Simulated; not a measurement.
# Calculations on Si3H9

## 1. Relaxation

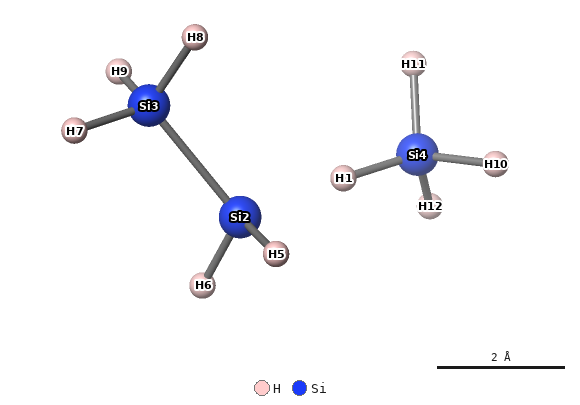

This is the input geometry for a relaxation of Si3H9 (multiplicity 2) (started from a transition state, displaced along its imaginary mode). The picture is a ball-and-stick view, seen at a tilt.

The calculation used an electronic-structure code, UKS PBE0-D4/def2-TZVP.

Input
```yaml
crystal:
  periodic: [false, false, false]
  atoms:
    - {symbol: H, position_ang: [-0.635845, 0.059272, -0.991928]}
    - {symbol: Si, position_ang: [0.824428, 0.985037, 0.097138]}
    - {symbol: Si, position_ang: [1.285075, -0.198313, 2.035444]}
    - {symbol: Si, position_ang: [-1.663071, -0.533152, -1.784954]}
    - {symbol: H, position_ang: [0.277301, 2.348035, 0.349800]}
    - {symbol: H, position_ang: [1.985139, 1.080173, -0.832718]}
    - {symbol: H, position_ang: [2.306984, 0.474051, 2.885407]}
    - {symbol: H, position_ang: [0.034258, -0.349331, 2.829083]}
    - {symbol: H, position_ang: [1.782740, -1.555256, 1.676938]}
    - {symbol: H, position_ang: [-2.883516, 0.333360, -1.860903]}
    - {symbol: H, position_ang: [-2.095440, -1.849701, -1.210702]}
    - {symbol: H, position_ang: [-1.218053, -0.794274, -3.192707]}
basis:
  gaussian: {orbitals: def2-TZVP}
magnetization: {spin_polarized: true, initial_magnetization: 1}
hamiltonian: {xc: pbe0, dispersion: d4}
relax: {f_tol: 0.005, max_steps: 200}
```

Command:
```bash
dft run in.yaml --threads 8 --pin off --events-out ev --progress --plain --max-ram 19148MiB
```

### What does the optimiser find from here?

The atom that moves furthest after the best rigid fit is Si4 (0.72 Å). By element the largest moves are Si 0.72 Å, H 0.66 Å. Some distances before and after: H1–Si2 2.043 → 3.247 Å, H1–Si4 1.427 → 1.487 Å, Si4–H10 1.499 → 1.485 Å, Si2–Si3 2.317 → 2.323 Å. Among the angles between lasting bonds that change: H1–Si4–H10 112.0° → 109.5°, H10–Si4–H11 107.0° → 109.5°. The energy falls by 0.332 eV in 8 geometry steps. The largest force component goes from 2.1 to 0.0041 eV/Å. Cost: 18 s on 8 threads of Arm Neoverse V1, with other jobs on the host.

The structure at the end:

```xyz
12

H    -1.0842   -0.1007   -1.4557
Si    1.2215    1.1804    0.4384
Si    1.5798   -0.0991    2.3443
Si   -2.1590   -0.7418   -2.2582
H     0.6589    2.5342    0.6955
H     2.3968    1.2821   -0.4693
H     2.5958    0.4936    3.2589
H     0.2977   -0.2305    3.0858
H     2.0439   -1.4512    1.9358
H    -3.3450    0.1507   -2.3012
H    -2.5358   -2.0357   -1.6346
H    -1.6703   -0.9821   -3.6397
```

The end point in the same view:

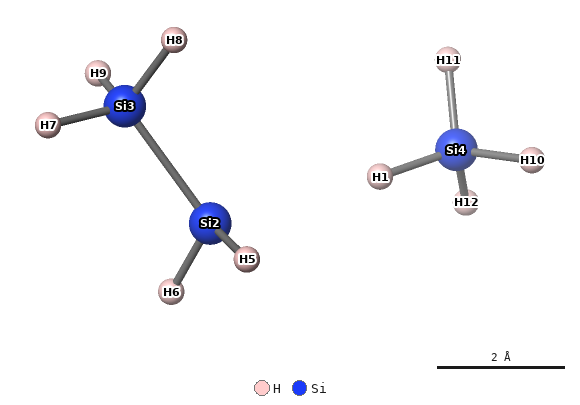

## 2. Relaxation

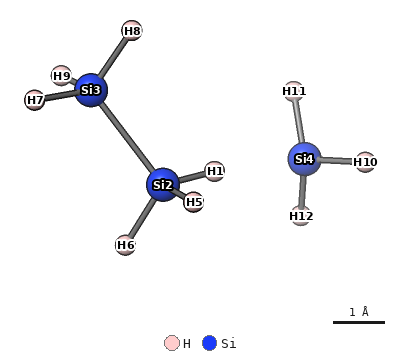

This is the input geometry for a relaxation of Si3H9 (multiplicity 2) (started from a transition state, displaced along its imaginary mode). A ball-and-stick model, seen at a tilt.

Method: UKS PBE0-D4/def2-TZVP.

Input file:
```yaml
crystal:
  periodic: [false, false, false]
  atoms:
    - {symbol: H, position_ang: [-0.210535, 0.292507, -0.638780]}
    - {symbol: Si, position_ang: [0.759649, 0.949842, 0.047297]}
    - {symbol: Si, position_ang: [1.274968, -0.202314, 2.024582]}
    - {symbol: Si, position_ang: [-1.830368, -0.627081, -1.918339]}
    - {symbol: H, position_ang: [0.264362, 2.323095, 0.342567]}
    - {symbol: H, position_ang: [1.955609, 1.059575, -0.833207]}
    - {symbol: H, position_ang: [2.299500, 0.485151, 2.855807]}
    - {symbol: H, position_ang: [0.034873, -0.349666, 2.831211]}
    - {symbol: H, position_ang: [1.780765, -1.555573, 1.675064]}
    - {symbol: H, position_ang: [-2.951377, 0.339256, -1.899641]}
    - {symbol: H, position_ang: [-2.137817, -1.897764, -1.224880]}
    - {symbol: H, position_ang: [-1.239628, -0.817129, -3.261782]}
basis:
  gaussian: {orbitals: def2-TZVP}
magnetization: {spin_polarized: true, initial_magnetization: 1}
hamiltonian: {xc: pbe0, dispersion: d4}
relax: {f_tol: 0.005, max_steps: 200}
```

Run as
```bash
dft run in.yaml --threads 8 --pin off --events-out ev --progress --plain --max-ram 19148MiB
```

### Where does the relaxation end?

Over 53 accepted moves (56 points after the start) the energy falls by 0.468 eV. The largest force component goes from 2.7 to 0.0042 eV/Å. The line search rejected the trial steps at points 12, 24, 46 of the run, counted from 0. The forces were under the threshold at step 7 (counted from 0), but the run went on from there. H1 moves most after the best rigid fit: 1.42 Å. Largest moves by element: H 1.42 Å, Si 0.93 Å. Some distances before and after: H1–Si2 1.358 → 1.488 Å, Si4–H10 1.480 → 1.486 Å. Bond angles that change, for instance: Si2–Si3–H7 113.3° → 108.3°, Si2–Si3–H8 108.8° → 111.8°, Si2–Si3–H9 108.9° → 111.2°.

Final geometry:

```xyz
12

H     0.6892    0.9538   -1.5197
Si    1.0708    1.3786   -0.1455
Si    0.8047   -0.3391    1.4253
Si   -1.6075   -1.0588   -1.1269
H     0.2330    2.5477    0.2350
H     2.4967    1.8057   -0.1725
H     1.5821    0.0188    2.6471
H    -0.6186   -0.5063    1.8256
H     1.3236   -1.6310    0.9033
H    -2.2548    0.2624   -0.9173
H    -2.4518   -2.1610   -0.5973
H    -1.2674   -1.2710   -2.5573
```

The end point in the same view:

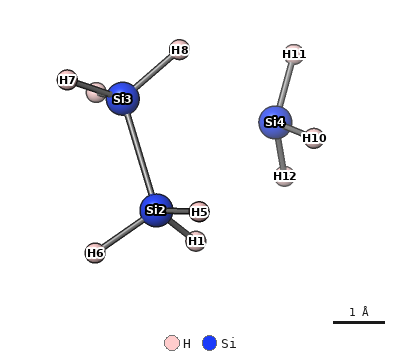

Limits of the set-up: the start holds two separate molecules, 2.3 Å apart at their closest, whose relative position is a soft coordinate.

## 3. Reaction

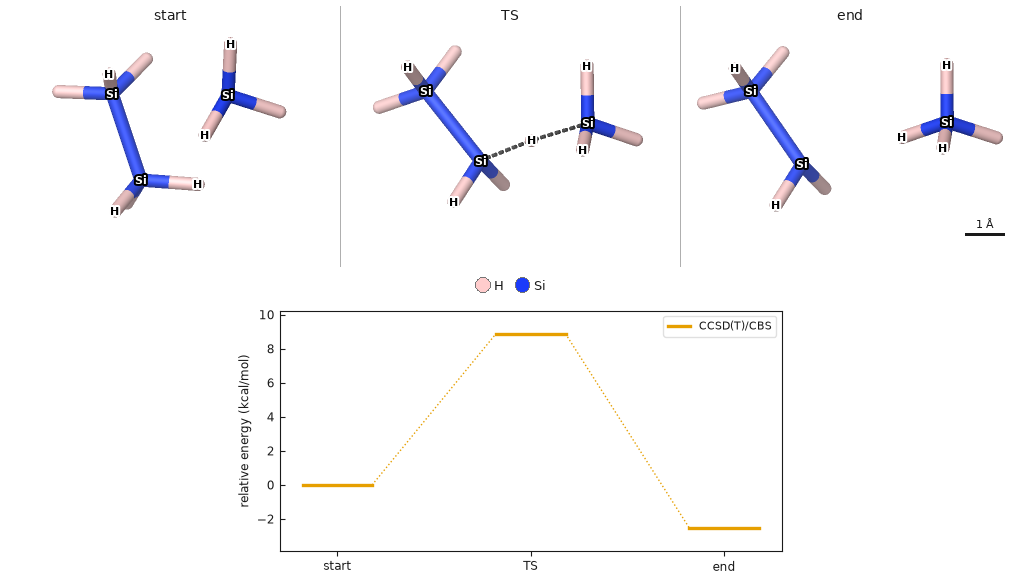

A reaction step of Si₃H₉ (multiplicity 2), with its energy diagram. A stick model, seen at a tilt. Dashed sticks mark bonds that form or break.

Stationary points at PBE0-D4/def2-TZVP, single-point energies with CCSD(T)/CBS (def2-TZVPP where no basis is named). The energies are electronic, without zero-point or thermal terms, and both ends are the relaxed geometries reached downhill from the saddle, with any fragments still in contact. CCSD(T)/CBS stands for a frozen-core estimate: MP2 correlation extrapolated from def2-TZVPP and def2-QZVPP, CCSD(T) minus MP2 from the smaller set.

What happens, and what does it cost?

Counted by bonded pieces, the start holds SiH₃ + Si₂H₆ and the end holds SiH₄ + Si₂H₅. From the start over the saddle to the end, a bond forms: H–Si (3.08 → 1.84 → 1.49 Å). A bond breaks: H–Si (1.49 → 1.70 → 3.25 Å). The saddle has one imaginary mode, 822i cm⁻¹. The end the end keeps a soft imaginary mode of 39i cm⁻¹, so it isn't quite a minimum. With CCSD(T)/CBS the barrier is 8.9 kcal/mol from the start and 11.4 kcal/mol from the end, and the end lies 2.5 kcal/mol below the start.
